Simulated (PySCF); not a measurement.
# SiH₂O₂F₂: geometry relaxation

- system: SiH₂O₂F₂, SMILES O[Si](O)(F)F
- method: PBE0-D3(BJ)/def2-SVP geometry optimisation, gas phase (PySCF 2.14.0)

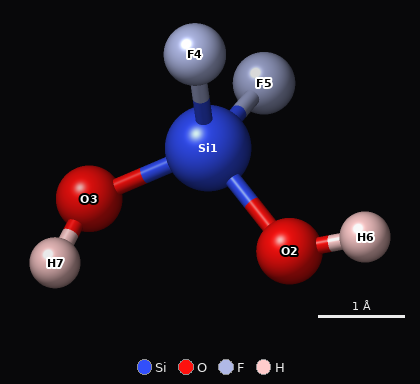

**Figure 1.** The input geometry (ball-and-stick view, seen at a tilt; atoms are numbered from 1 in the order of the input). Bond lengths as drawn: F–Si 1.58 to 1.60 Å, H–O 0.95 to 0.96 Å and O–Si 1.60 to 1.63 Å.

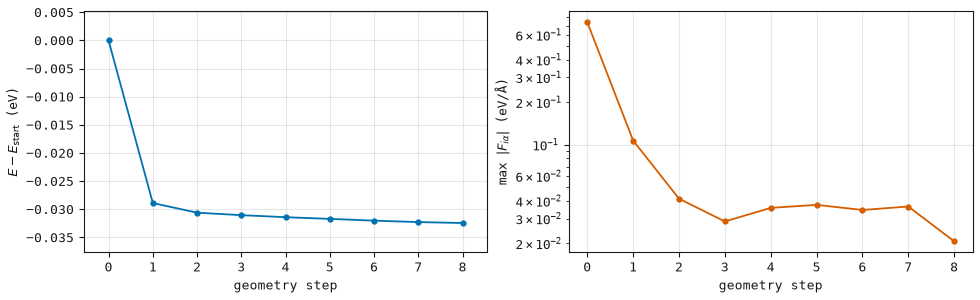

**Figure 2.** Progress of the relaxation, step by step (steps are counted from 0).

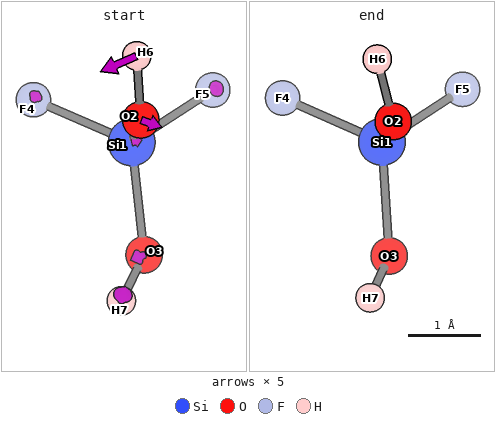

**Figure 3.** Before (left) and after (right) the relaxation, at one scale (ball-and-stick view, seen at an oblique angle). The pink arrows give the displacements, magnified 5 times. The energy falls by 0.032 eV in 8 geometry steps. Largest force component: 0.74 eV/Å at the start, 0.021 eV/Å at the end. The largest move after the best rigid fit is that of H6, 0.11 Å. By element the largest moves are H 0.11 Å, O 0.07 Å, F 0.06 Å, Si 0.03 Å. Among the contacts that change: Si1–F5 1.580 → 1.601 Å, Si1–O3 1.605 → 1.625 Å, O3–H7 0.947 → 0.961 Å, Si1–F4 1.600 → 1.607 Å. Among the angles that change: Si1–O3–H7 121.6° → 116.9°, Si1–O2–H6 121.5° → 118.7°. (Atoms are counted from 1 in the order of the input.)

The input that produced these results follows, with the program's output.

## Input
```
{"job": {"xc": "PBE0", "basis": "def2-SVP", "d3": "d3bj", "grid": 2, "kind": "geom", "shake": 0.01}, "charge": 0, "multiplicity": 1}
Si     0.072338    -0.263291     0.219331
O     -0.176763     1.337554     0.047296
O     -0.419122    -1.035375    -1.099078
F      1.605733    -0.534302     0.589228
F     -0.756047    -0.844328     1.432873
H      0.038256     1.957250     0.747967
H     -0.333776    -0.651513    -1.960465
```

The first line tells a small driver script what to run in PySCF; the rest is the geometry in Å.

Command:
```bash
OMP_NUM_THREADS=1 python <driver script> task.json out
```

## Output
```
step   0  E = -640.21794059  max force = 0.014385
step   1  E = -640.21900223  max force = 0.002083
step   2  E = -640.21906502  max force = 0.000806
step   3  E = -640.21908139  max force = 0.000555
step   4  E = -640.21909446  max force = 0.000695
step   5  E = -640.21910566  max force = 0.000729
step   6  E = -640.21911706  max force = 0.000672
step   7  E = -640.21912647  max force = 0.000710
step   8  E = -640.21913255  max force = 0.000402
optimisation converged
```

## Trajectory as extended XYZ (Å, eV, eV/Å), 9 frames, from step=0 to step=8
```
7
Properties=species:S:1:pos:R:3:forces:R:3 step=0 energy=-17421.21752
Si    0.0723   -0.2633    0.2193    0.1961   0.7397  -0.0306
O    -0.1768    1.3376    0.0473   -0.0237   0.0988  -0.1561
O    -0.4191   -1.0354   -1.0991   -0.1295  -0.6577   0.0900
F     1.6057   -0.5343    0.5892    0.2192  -0.0965  -0.0456
F    -0.7560   -0.8443    1.4329   -0.4168  -0.3677   0.7245
H     0.0383    1.9572    0.7480    0.0602  -0.0516   0.0444
H    -0.3338   -0.6515   -1.9605    0.0945   0.3350  -0.6266
7
Properties=species:S:1:pos:R:3:forces:R:3 step=1 energy=-17421.24641
Si    0.0353   -0.2549    0.2279    0.0993  -0.1071  -0.0305
O    -0.1896    1.3477    0.0350   -0.0367   0.0344   0.0118
O    -0.4239   -1.0437   -1.1143   -0.0627  -0.0034  -0.0552
F     1.5777   -0.5559    0.5676   -0.0450   0.0384   0.0513
F    -0.7876   -0.8416    1.4722    0.0235   0.0422  -0.0807
H     0.0766    1.9490    0.7360    0.0210  -0.0033   0.0000
H    -0.3318   -0.6058   -1.9659    0.0007  -0.0011   0.1034
7
Properties=species:S:1:pos:R:3:forces:R:3 step=2 energy=-17421.24812
Si    0.0389   -0.2571    0.2244    0.0415  -0.0273   0.0206
O    -0.1886    1.3460    0.0328   -0.0203   0.0218  -0.0120
O    -0.4267   -1.0465   -1.1147   -0.0201  -0.0311  -0.0019
F     1.5783   -0.5526    0.5784   -0.0222   0.0142   0.0090
F    -0.7901   -0.8391    1.4647   -0.0053   0.0018  -0.0123
H     0.0805    1.9459    0.7340    0.0219  -0.0057  -0.0032
H    -0.3356   -0.6017   -1.9611    0.0045   0.0262  -0.0002
7
Properties=species:S:1:pos:R:3:forces:R:3 step=3 energy=-17421.24856
Si    0.0388   -0.2593    0.2246    0.0017   0.0123   0.0203
O    -0.1883    1.3440    0.0299   -0.0161   0.0080  -0.0083
O    -0.4281   -1.0478   -1.1149    0.0021  -0.0286  -0.0021
F     1.5767   -0.5508    0.5854   -0.0011  -0.0039   0.0013
F    -0.7943   -0.8397    1.4623   -0.0088  -0.0070   0.0074
H     0.0888    1.9435    0.7283    0.0212  -0.0003  -0.0038
H    -0.3370   -0.5952   -1.9571    0.0010   0.0195  -0.0147
7
Properties=species:S:1:pos:R:3:forces:R:3 step=4 energy=-17421.24892
Si    0.0363   -0.2619    0.2261   -0.0289   0.0357   0.0052
O    -0.1883    1.3421    0.0264   -0.0116  -0.0111   0.0062
O    -0.4292   -1.0493   -1.1152    0.0208  -0.0100  -0.0026
F     1.5726   -0.5505    0.5939    0.0157  -0.0164  -0.0010
F    -0.8014   -0.8413    1.4608   -0.0086  -0.0057   0.0136
H     0.1051    1.9415    0.7184    0.0177   0.0037  -0.0072
H    -0.3383   -0.5858   -1.9520   -0.0050   0.0038  -0.0142
7
Properties=species:S:1:pos:R:3:forces:R:3 step=5 energy=-17421.24922
Si    0.0319   -0.2640    0.2284   -0.0375   0.0338  -0.0141
O    -0.1883    1.3406    0.0242   -0.0062  -0.0224   0.0207
O    -0.4299   -1.0503   -1.1159    0.0302   0.0140   0.0018
F     1.5664   -0.5530    0.6032    0.0188  -0.0189  -0.0010
F    -0.8111   -0.8426    1.4600   -0.0069   0.0003   0.0098
H     0.1285    1.9402    0.7058    0.0119   0.0054  -0.0104
H    -0.3407   -0.5761   -1.9473   -0.0104  -0.0123  -0.0068
7
Properties=species:S:1:pos:R:3:forces:R:3 step=6 energy=-17421.24953
Si    0.0257   -0.2656    0.2315   -0.0258   0.0125  -0.0288
O    -0.1873    1.3397    0.0242    0.0006  -0.0220   0.0275
O    -0.4307   -1.0505   -1.1164    0.0281   0.0345   0.0086
F     1.5578   -0.5590    0.6136    0.0099  -0.0125  -0.0007
F    -0.8244   -0.8425    1.4592   -0.0045   0.0068   0.0012
H     0.1614    1.9395    0.6899    0.0047   0.0048  -0.0107
H    -0.3458   -0.5669   -1.9434   -0.0130  -0.0241   0.0029
7
Properties=species:S:1:pos:R:3:forces:R:3 step=7 energy=-17421.24979
Si    0.0200   -0.2660    0.2340   -0.0037  -0.0116  -0.0278
O    -0.1843    1.3400    0.0267    0.0053  -0.0104   0.0200
O    -0.4322   -1.0495   -1.1162    0.0147   0.0365   0.0120
F     1.5497   -0.5672    0.6218   -0.0030  -0.0020  -0.0008
F    -0.8374   -0.8396    1.4583   -0.0023   0.0088  -0.0052
H     0.1946    1.9397    0.6758   -0.0003   0.0020  -0.0065
H    -0.3538   -0.5626   -1.9419   -0.0106  -0.0233   0.0083
7
Properties=species:S:1:pos:R:3:forces:R:3 step=8 energy=-17421.24995
Si    0.0170   -0.2653    0.2351    0.0103  -0.0206  -0.0124
O    -0.1796    1.3414    0.0297    0.0059   0.0026   0.0038
O    -0.4351   -1.0482   -1.1149   -0.0005   0.0207   0.0090
F     1.5448   -0.5746    0.6250   -0.0092   0.0044  -0.0009
F    -0.8455   -0.8345    1.4578   -0.0003   0.0057  -0.0053
H     0.2175    1.9404    0.6683   -0.0012  -0.0006  -0.0006
H    -0.3624   -0.5644   -1.9425   -0.0052  -0.0121   0.0064
```

## Key numbers

| quantity | value |
| --- | --- |
| outcome | converged |
| total energy | −640.219133 hartree |
| dipole moment | 2.62 D |
| point group | C1 |
| hardware | 1 CPU thread, shared host |
| wall time | 23 s |
| peak memory | 0.44 GiB |

Hardware: one thread of Arm Neoverse V2. The machine was shared with other jobs.
